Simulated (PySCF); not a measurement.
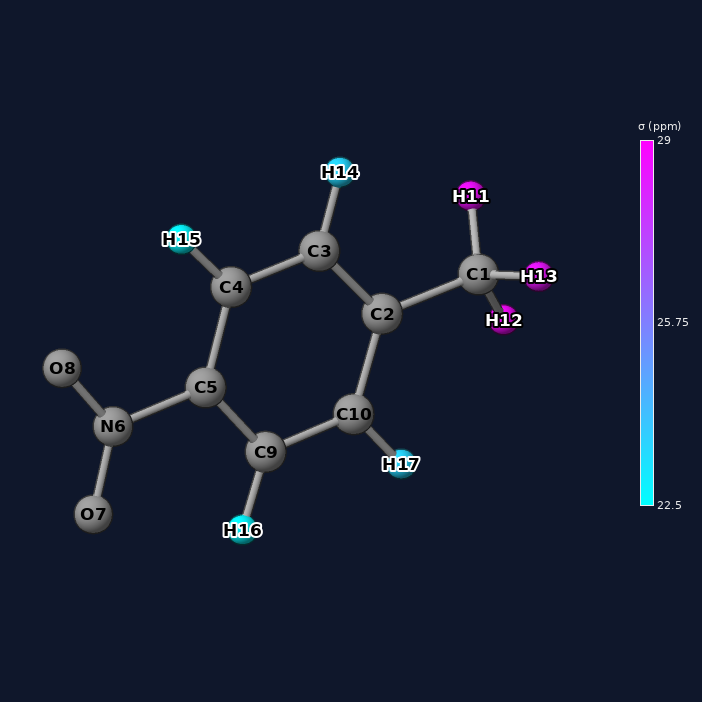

Atoms are coloured by their isotropic NMR shieldings (H only, the others grey). Computed geometry: PBE0-D3(BJ)/def2-SVP optimisation. No frequency run is at hand to confirm it as a minimum. Level of theory: GIAO PBE0/pcSseg-1 NMR shielding, non-relativistic, IEF-PCM acetonitrile (PySCF 2.14.0).

List the isotropic NMR shieldings of the H atoms.

```json
{"atom": "H11", "σ (ppm)": "28.62"}
{"atom": "H12", "σ (ppm)": "28.76"}
{"atom": "H13", "σ (ppm)": "28.42"}
{"atom": "H14", "σ (ppm)": "23.49"}
{"atom": "H15", "σ (ppm)": "22.71"}
{"atom": "H16", "σ (ppm)": "22.71"}
{"atom": "H17", "σ (ppm)": "23.52"}
```

The PBE0/pcSseg-1 NMR shielding run behind this (17 atoms in its input) took 34 s on one thread of Arm Neoverse V1, with a peak memory of 1.4 GiB. The host was shared with other jobs, which can slow a run.
